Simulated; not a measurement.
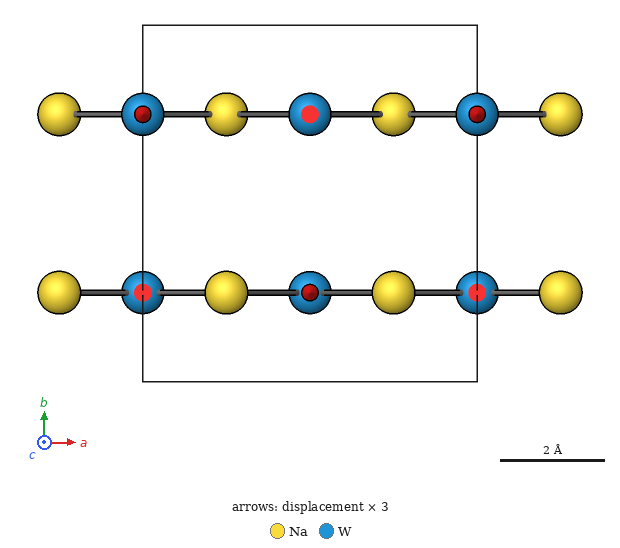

This is a relaxation of solid NaW (built on the random type) (coarse preliminary run). The starting structure is drawn; red arrows show the displacements (the part carried along by the change of the cell is left out), magnified 3 times.

Style: ball-and-stick. Shown: the conventional cell (2 times the calculation's cell), along the c axis. Lengths and directions refer to the drawn axes.

Case: random cell with space group Imma (No. 74).

All numbers below come from DFT PBE, scalar-relativistic, plane waves, PAW.

The input:
```yaml
crystal:
  lattice:
    - [-3.2238703115, 3.4389506437, 1.7766722657]
    - [3.2238703115, -3.4389506437, 1.7766722657]
    - [3.2238703115, 3.4389506437, -1.7766722657]
  atoms:
    - { symbol: Na, position: [0.5, 0.5, 0.5] }
    - { symbol: Na, position: [0.5, 0.0, 0.0] }
    - { symbol: W, position: [0.9049241033, 0.1549241033, 0.75] }
    - { symbol: W, position: [0.0950758967, 0.8450758967, 0.25] }
basis:
  ecutwfc: 420
kpoints:
  mp_grid: { grid: [6, 6, 6] }
hamiltonian:
  xc: pbe
scf:
  occupations: { method: gaussian, width: 0.1 }
  lower_state_search: "off"
output:
  forces: true
  stress: true
  eigenvalues: true
relax:
  adjacent_minimum: "off"
  f_tol: 0.04
  max_steps: 70
  cell: { stress_tol: 0.4 }
```

Command:
```bash
dft run input.yaml --threads 1 --pin off --max-ram 2560MiB --backend cpu --events-out ev --progress --plain --runs-dir out
```

**Describe the change and its energy.**

After 25 accepted moves (29 points after the start) the energy has fallen by 3414 meV per atom. The largest force component goes from 4.6 to under 0.0001 eV/Å. The pressure goes from 18.06 to 0.02 GPa. The line search rejected the trial step at point 15 of the run, counted from 0. At 3 points the geometry stayed and the basis and grid were re-selected for the new cell (energy shift of 234 meV per atom at most each time). The largest moves relative to the cell, 0.27 Å, are those of W3 and W4. W4 goes along −c. Na stays in place. The volume changes by −4.2 %, with a 6.448 → 11.393 Å (+76.7 %), b 6.878 → 4.595 Å (−33.2 %), c 3.553 → 2.885 Å (−18.8 %). Near-neighbour distances that change, for instance: Na1–Na2 3.224 → 5.696 Å, W3–W4 4.224 → 2.713 Å, Na1–Na2 (another image) 3.871 → 2.713 Å, Na1–W3 2.161 → 3.193 Å. New near contacts form: Na1–Na2 (3.87 → 2.71 Å), W3–W4 (3.61 → 2.71 Å), W3–W4 (4.22 → 2.71 Å). Among the angles between lasting bonds that change: Na1–W4–Na2 74.6° → 126.3°, W3–Na1–W4 85.6° → 126.3°, Na1–W4–Na2 96.5° → 126.3°. The space group (tolerance 0.01 Å) goes from Imma (No. 74) to Cmmm (No. 65). The run took 79 s on 1 thread of Intel(R) Xeon(R) 6975P-C (Granite Rapids) (shared host), peak memory 0.5 GiB.
